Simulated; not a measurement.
**N + HNa (NaNH) (quartet): an exchange reaction of three atoms**

Aim: map the energy of N + HNa (the system N + HNa), spin multiplicity 4 over two coordinates, and find its wells, ridges and stiffness.

Program: an electronic-structure code. Level of theory: UHF/aug-cc-pVTZ. These are calculated values, not measurements.

## Step 1: Reference: N (quartet) by itself

input.yaml reads:

```yaml
crystal:
  periodic: [false, false, false]
  atoms:
    - { symbol: "N", position_ang: [0.0, 0.0, 0.0] }
magnetization:
  spin_polarized: true
  initial_magnetization: 3
basis:
  gaussian: { orbitals: aug-cc-pVTZ }
hamiltonian:
  xc: hf
```

Started as:

```
$ dft run input.yaml --threads 1 --pin off --max-ram 2560MiB --backend cpu --events-out ev --progress --plain --runs-dir out
```

Output:

```text
Warning: RAYON_NUM_THREADS=1 ignored (pool sized by the plan → 1); use --threads N
Engine: dft, aarch64-unknown-linux-gnu
Functional definition: HF
  exchange = exact_x
  correlation = 0
264 factors; their error is unknown
mean field evaluation 1: about -1480.2096 eV, gradient 5.1e0 eV
mean field evaluation 2: about -1480.3157 eV, gradient 1.3e0 eV
mean field evaluation 4: about -1480.3231 eV, gradient 1.5e-1 eV
mean field evaluation 8: about -1480.3310 eV, gradient 8.4e-5 eV
mean field -1480.33098062 eV, -54.4011601334 hartree, gradient 8.4e-5 eV, S^2 3.757615; 0 other end points of the search recorded, 0 dependent functions left out
reference -1480.33098062 eV, -54.4011601334 hartree; 5, 2 occupied and 41, 44 virtual orbitals, 264 factors
Total energy: -1480.33098062 eV, -54.4011601334 hartree
```

Wall time 0.08 s (1 thread of Arm Neoverse V1, shared host); peak memory 0.062 GiB.

## Step 2: Reference: NaH by itself

input.yaml reads:

```yaml
crystal:
  periodic: [false, false, false]
  atoms:
    - { symbol: H, position_ang: [0.0, 0.0, 0.0] }
    - { symbol: Na, position_ang: [1.97, 0.0, 0.0] }
basis:
  gaussian: { orbitals: aug-cc-pVTZ }
hamiltonian:
  xc: hf
output:
  forces: true
relax:
  f_tol: 0.003
  max_steps: 120
```

Started as:

```
$ dft run input.yaml --threads 1 --pin off --max-ram 2560MiB --backend cpu --events-out ev --progress --plain --runs-dir out
```

Output, cut to the lines that bear on the results:

```text
Warning: RAYON_NUM_THREADS=1 ignored (pool sized by the plan → 1); use --threads N
[...]
[... 1 set-up line as earlier in the session ...]
[...]
450 factors; their error is unknown
[...]
mean field -4418.88261946 eV, -162.3909410388 hartree, gradient 7.9e-6 eV, S^2 0.000000; 0 other end points of the search recorded, 0 dependent functions left out
[...]
reference -4418.88261946 eV, -162.3909410388 hartree; 6, 6 occupied and 67, 67 virtual orbitals, 450 factors
relax step   1: F+E_penalty+E_count = -4418.88261946 eV  Δ(F+E_penalty+E_count) = +0.000e0 eV  max|allowed force component| = 2.290e-1 eV/Å  Δτ_max = 0.0000 Å  (24 SCF iters, accepted)
[...]
relax step   3: F+E_penalty+E_count = -4418.88854395 eV  Δ(F+E_penalty+E_count) = -3.877e-3 eV  max|allowed force component| = 1.811e-2 eV/Å  Δτ_max = 0.0177 Å  (21 SCF iters, accepted)
[...]
relax step   4: F+E_penalty+E_count = -4418.88857680 eV  Δ(F+E_penalty+E_count) = -3.286e-5 eV  max|allowed force component| = 1.946e-3 eV/Å  Δτ_max = 0.0020 Å  (21 SCF iters, accepted)
450 factors; their error is unknown
mean field -4418.88857680 eV, -162.3911599673 hartree, gradient 1.4e-5 eV, S^2 0.000000; 1 other end points of the search recorded, 0 dependent functions left out
[...]
reference -4418.88857680 eV, -162.3911599673 hartree; 6, 6 occupied and 67, 67 virtual orbitals, 450 factors
Total energy: -4418.88857680 eV, -162.3911599673 hartree
Atom 0 at     0.025133     0.000000     0.000000 Å, force     0.001946    -0.000000    -0.000000 eV/Å
Atom 1 at     1.944867    -0.000000    -0.000000 Å, force    -0.001946     0.000000     0.000000 eV/Å
Dipole moment:     1.487023    -0.000000    -0.000000 e Å
```

Run time: 1.2 s. Hardware: 1 thread of Arm Neoverse V1, shared host; peak memory 0.099 GiB.

Relaxation path:

```
step  energy from step 1 (eV)  largest force component (eV/Å)
   1                   0.0000                          0.2290
   2                  -0.0020                          0.2039
   3                  -0.0059                          0.0181
   4                  -0.0060                          0.0019
```

The bond:

```
  bond  before (Å)  after (Å)  change (Å)
H1–Na2       1.970      1.920      -0.050
```

## Step 3: The grid

First coordinate, distance N1–H2: 17 values from 0.816 to 2.416 Å. Second coordinate, distance H2–Na3: 17 values from 1.576 to 3.176 Å.

Nothing else is relaxed (the angle N1–H2–Na3 is fixed at 180 degrees). Energies count from N far from the relaxed HNa (each part in its own basis). Points are written as (first, second).

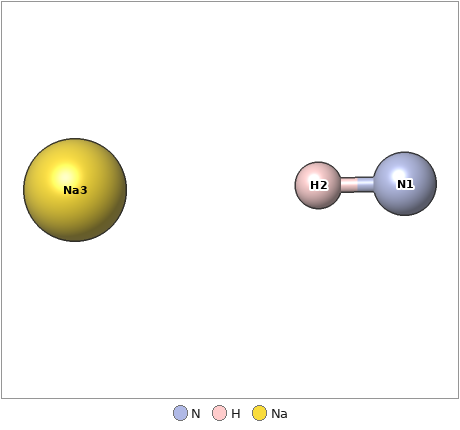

The geometry at (1.080 Å, 3.047 Å).

Below, 3 of the grid's runs; all are launched alike.

## Step 4: The run at (1.080 Å, 3.047 Å)

input.yaml reads:

```yaml
crystal:
  periodic: [false, false, false]
  atoms:
    - { symbol: "N", position_ang: [-1.08, 0.0, 0.0] }
    - { symbol: H, position_ang: [0.0, 0.0, 0.0] }
    - { symbol: Na, position_ang: [3.047, 0.0, 0.0] }
magnetization:
  spin_polarized: true
  initial_magnetization: 3
basis:
  gaussian: { orbitals: aug-cc-pVTZ }
hamiltonian:
  xc: hf
output:
  forces: true
```

Started as:

```
$ dft run input.yaml --threads 1 --pin off --max-ram 2560MiB --backend cpu --events-out ev --progress --plain --runs-dir out
```

Output, cut to the lines that bear on the results:

```text
Warning: RAYON_NUM_THREADS=1 ignored (pool sized by the plan → 1); use --threads N
[...]
[... 1 set-up line as earlier in the session ...]
[...]
714 factors; their error is unknown
[...]
mean field -5900.40467489 eV, -216.8358723644 hartree, gradient 2.5e-5 eV, S^2 3.768876; 0 other end points of the search recorded, 0 dependent functions left out
[...]
reference -5900.40467489 eV, -216.8358723644 hartree; 11, 8 occupied and 108, 111 virtual orbitals, 714 factors
Total energy: -5900.40467489 eV, -216.8358723644 hartree
Atom 0 at    -1.080000     0.000000     0.000000 Å, force     1.958490     0.000000     0.000000 eV/Å
Atom 1 at     0.000000     0.000000     0.000000 Å, force    -2.092512    -0.000000    -0.000000 eV/Å
Atom 2 at     3.047000     0.000000     0.000000 Å, force     0.134022     0.000000     0.000000 eV/Å
Dipole moment:     0.436329     0.000000     0.000000 e Å
```

Wall time 1.1 s (1 thread of Arm Neoverse V1, shared host); peak memory 0.16 GiB.

That is −1.19 eV from the zero.

## Step 5: Grid point (1.573 Å, 1.683 Å)

input.yaml reads:

```yaml
crystal:
  periodic: [false, false, false]
  atoms:
    - { symbol: "N", position_ang: [-1.573, 0.0, 0.0] }
    - { symbol: H, position_ang: [0.0, 0.0, 0.0] }
    - { symbol: Na, position_ang: [1.683, 0.0, 0.0] }
magnetization:
  spin_polarized: true
  initial_magnetization: 3
basis:
  gaussian: { orbitals: aug-cc-pVTZ }
hamiltonian:
  xc: hf
output:
  forces: true
```

Started as:

```
$ dft run input.yaml --threads 1 --pin off --max-ram 2560MiB --backend cpu --events-out ev --progress --plain --runs-dir out
```

Output, cut to the lines that bear on the results:

```text
Warning: RAYON_NUM_THREADS=1 ignored (pool sized by the plan → 1); use --threads N
[...]
[... 1 set-up line as earlier in the session ...]
[...]
714 factors; their error is unknown
[...]
mean field -5898.36045750 eV, -216.7607487607 hartree, gradient 2.6e-5 eV, S^2 3.962930; 0 other end points of the search recorded, 0 dependent functions left out
[...]
reference -5898.36045750 eV, -216.7607487607 hartree; 11, 8 occupied and 108, 111 virtual orbitals, 714 factors
Total energy: -5898.36045750 eV, -216.7607487607 hartree
Atom 0 at    -1.573000     0.000000     0.000000 Å, force     0.096759    -0.000000    -0.000000 eV/Å
Atom 1 at     0.000000     0.000000     0.000000 Å, force    -2.349721     0.000000     0.000000 eV/Å
Atom 2 at     1.683000     0.000000     0.000000 Å, force     2.252962    -0.000000    -0.000000 eV/Å
Dipole moment:     0.810056    -0.000000    -0.000000 e Å
```

Run time: 1.9 s. Hardware: 1 thread of Arm Neoverse V1, shared host; peak memory 0.16 GiB.

On the map this point reads 0.86 eV.

## Step 6: Point (0.998 Å, 3.176 Å)

input.yaml reads:

```yaml
crystal:
  periodic: [false, false, false]
  atoms:
    - { symbol: "N", position_ang: [-0.998, 0.0, 0.0] }
    - { symbol: H, position_ang: [0.0, 0.0, 0.0] }
    - { symbol: Na, position_ang: [3.176, 0.0, 0.0] }
magnetization:
  spin_polarized: true
  initial_magnetization: 3
basis:
  gaussian: { orbitals: aug-cc-pVTZ }
hamiltonian:
  xc: hf
output:
  forces: true
```

Started as:

```
$ dft run input.yaml --threads 1 --pin off --max-ram 2560MiB --backend cpu --events-out ev --progress --plain --runs-dir out
```

Output, cut to the lines that bear on the results:

```text
Warning: RAYON_NUM_THREADS=1 ignored (pool sized by the plan → 1); use --threads N
[...]
[... 1 set-up line as earlier in the session ...]
[...]
714 factors; their error is unknown
[...]
mean field -5900.46714127 eV, -216.8381679615 hartree, gradient 8.6e-6 eV, S^2 3.765543; 0 other end points of the search recorded, 0 dependent functions left out
[...]
reference -5900.46714127 eV, -216.8381679615 hartree; 11, 8 occupied and 108, 111 virtual orbitals, 714 factors
Total energy: -5900.46714127 eV, -216.8381679615 hartree
Atom 0 at    -0.998000     0.000000     0.000000 Å, force    -1.116364     0.000000    -0.000000 eV/Å
Atom 1 at     0.000000     0.000000     0.000000 Å, force     0.996930    -0.000000     0.000000 eV/Å
Atom 2 at     3.176000     0.000000     0.000000 Å, force     0.119434     0.000000    -0.000000 eV/Å
Dipole moment:     0.445456    -0.000000    -0.000000 e Å
```

It took 1.1 s on 1 thread of Arm Neoverse V1, shared host; peak memory 0.16 GiB.

Energy on the map's scale: −1.25 eV.

## Step 7: All points together

289 points were computed. Energies in eV, from N far from the relaxed HNa (each part in its own basis); the table lists every other line.

```csv
"distance H2–Na3 (Å) ↓, distance N1–H2 (Å) →",0.816,0.923,1.080,1.263,1.466,1.684,1.917,2.161,2.416
3.176,0.18,−1.00,−1.20,−0.53,0.28,0.67,0.79,0.81,0.80
2.921,0.22,−0.96,−1.17,−0.51,0.27,0.64,0.74,0.74,0.73
2.677,0.29,−0.90,−1.11,−0.48,0.26,0.59,0.66,0.65,0.62
2.444,0.38,−0.82,−1.04,−0.43,0.25,0.53,0.56,0.52,0.47
2.226,0.49,−0.70,−0.93,−0.35,0.27,0.49,0.46,0.37,0.29
2.023,0.65,−0.54,−0.78,−0.21,0.35,0.49,0.40,0.26,0.15
1.840,0.86,−0.33,−0.56,−0.01,0.52,0.59,0.44,0.27,0.15
1.683,1.14,−0.05,−0.28,0.29,0.79,0.83,0.64,0.44,0.32
1.576,1.41,0.22,0.01,0.58,1.10,1.12,0.91,0.70,0.57
```

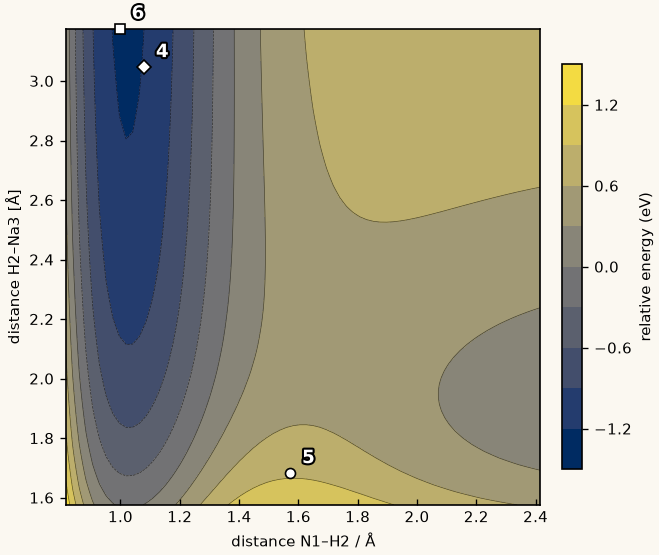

The map; numbers mark the steps of this session that print a point's run. The picture shows filled contours. Between grid points the surface is interpolated.

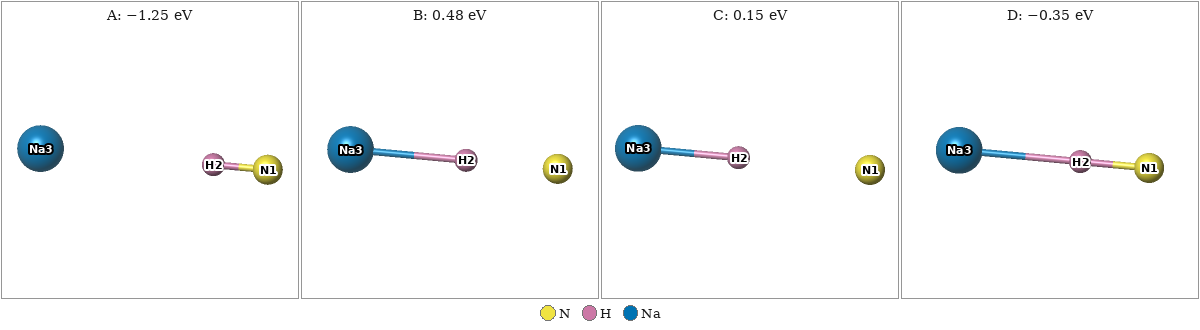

Structures on the grid, at one scale: A at (0.998 Å, 3.176 Å); B at (1.684 Å, 2.122 Å); C at (2.416 Å, 1.840 Å); D at (1.263 Å, 2.226 Å).

The largest force on an atom (eV/Å) at each point:

```
distance H2–Na3 (Å) ↓, distance N1–H2 (Å) →  0.816  0.923  1.080  1.263  1.466  1.684  1.917  2.161  2.416
                                      3.176   17.6    5.8    2.1    4.6    2.9    0.9    0.2    0.2    0.3
                                      2.921   17.6    5.8    2.1    4.5    2.8    0.9    0.3    0.4    0.4
                                      2.677   17.6    5.9    2.1    4.4    2.6    0.7    0.4    0.6    0.6
                                      2.444   17.7    5.9    2.2    4.3    2.3    0.5    0.6    0.8    0.9
                                      2.226   17.7    5.9    2.3    4.3    2.2    0.3    0.7    1.1    1.1
                                      2.023   17.7    6.0    2.6    4.5    2.2    0.2    0.7    0.8    0.7
                                      1.840   17.7    5.9    3.1    5.0    2.6    1.0    0.8    0.6    0.5
                                      1.683   17.6    5.9    3.9    5.9    3.5    2.1    1.9    1.8    1.7
                                      1.576   17.6    5.8    4.8    6.8    4.6    3.3    3.2    3.1    3.0
```

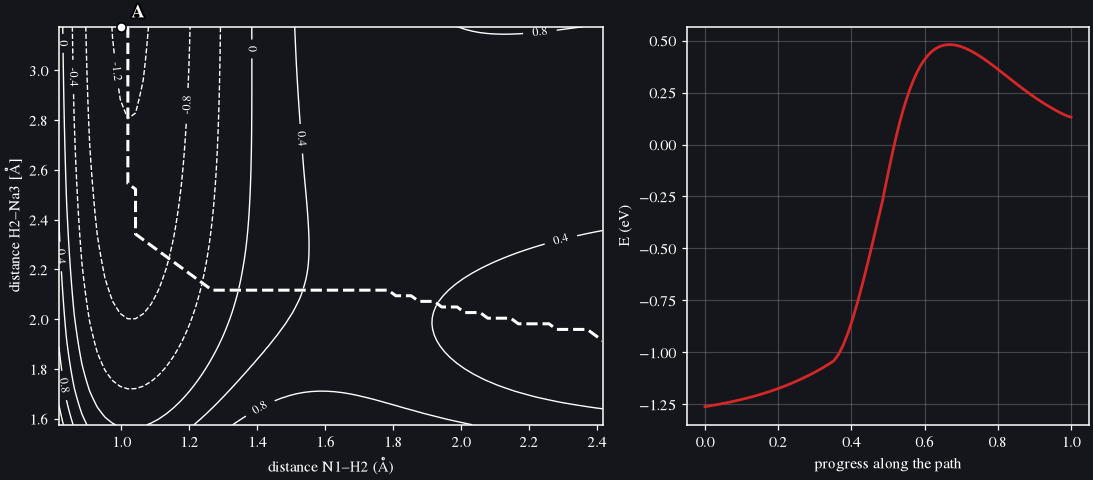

The easiest path on the interpolated surface, from its minimum near A. In the figure: contour lines labelled in eV, a line along the lowest path, the energy along the path at the right. Between grid points the surface is interpolated.

## Step 8: Summary of results

```
                       quantity                                                                             value
                   lowest point                                                      (0.998 Å, 3.176 Å), −1.25 eV
         highest computed point                                      (0.816 Å, 1.576 Å), 2.66 eV above the lowest
largest force on an atom (eV/Å)  0.1 at (1.684 Å, 2.122 Å) to 17.7 at (0.816 Å, 2.122 Å); 1.1 at the lowest point
        time for the whole task                                                  9.6 min on 1 thread, shared host
```

The lowest computed point is at (0.998 Å, 3.176 Å), −1.25 eV from N far from the relaxed HNa (each part in its own basis). It lies at the edge of the scanned range, so the true minimum may lie outside. The highest computed point, (0.816 Å, 1.576 Å), lies 2.66 eV above the lowest. Two valleys reach the map's edge, at (0.998 Å, 3.176 Å) and at (2.416 Å, 1.929 Å). On the interpolated surface the pass between them lies about 1.7 eV above the first of these points and 0.35 eV above the second.
